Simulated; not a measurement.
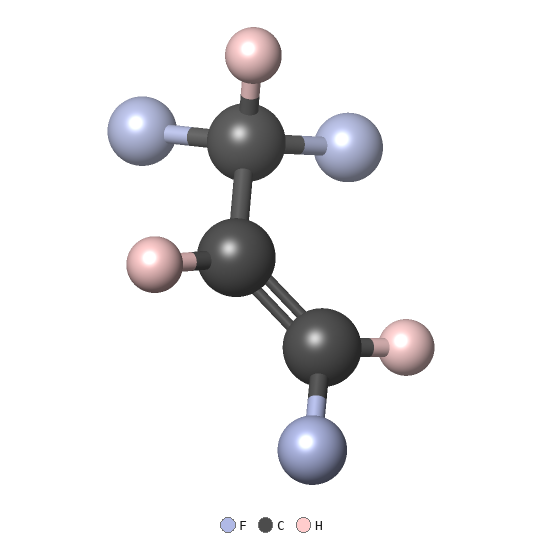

Computed geometry: PBE0-D4/def2-TZVP optimisation.

Draw it as a skeletal formula.

SMILES: F/C=C/C(F)F

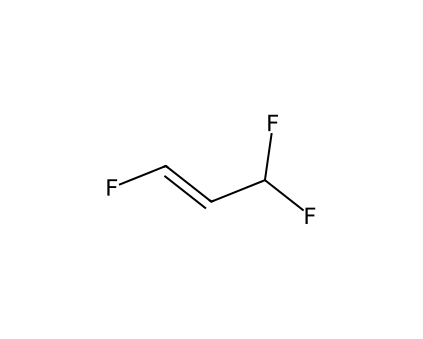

Run time: the PBE0-D4/def2-TZVP relaxation behind this (9 atoms in its input) needed 17 s on 4 threads of Arm Neoverse V2. The host was shared with other jobs. The program was a development build.
